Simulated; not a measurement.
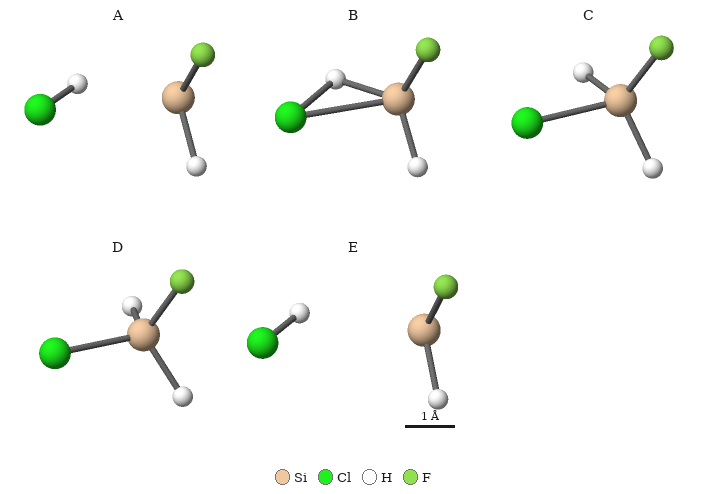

5 geometries from one relaxation of SiH2ClF, in shuffled order. A ball-and-stick model, seen at a tilt.

The run was meant to prepare an end point of a later path (reaction) calculation, from a guessed geometry; whether the relaxed structure still is that end point isn't judged here.

Method: RKS LDA/def2-SVP. Settings: no spin polarisation; force threshold 0.03 eV/Å; at most 50 steps.

Order the frames from highest to lowest energy.

Answer. E, A, B, C, D. They are steps 0, 2, 6, 8, 13, at +3.009 eV, +2.855 eV, +2.362 eV, +0.688 eV relative to the last. The energy falls by 3.009 eV in 13 geometry steps. The largest force component goes from 0.91 to 0.021 eV/Å. The largest move after the best rigid fit is that of an H atom, 1.46 Å. Largest moves by element: H 1.46 Å, Cl 1.04 Å, Si 0.96 Å, F 0.63 Å. Among the contacts that change: Cl–H 1.342 → 2.899 Å, Cl–Si 3.320 → 2.043 Å, H–Si 2.657 → 1.497 Å, H–Si 1.559 → 1.497 Å. New bonds form, among them: Cl–Si (3.32 → 2.04 Å), H–Si (2.66 → 1.50 Å). Bonds break, among them: Cl–H (1.34 → 2.90 Å). Among the angles between lasting bonds that change: H–Si–F 97.8° → 108.3°. The run took 23 s on 1 thread of Arm Neoverse N1, on a shared host, peak memory 0.12 GiB.

Limits of the set-up: the start holds two separate molecules, 2.7 Å apart at their closest, whose relative position is a soft coordinate and is computed without a dispersion correction.
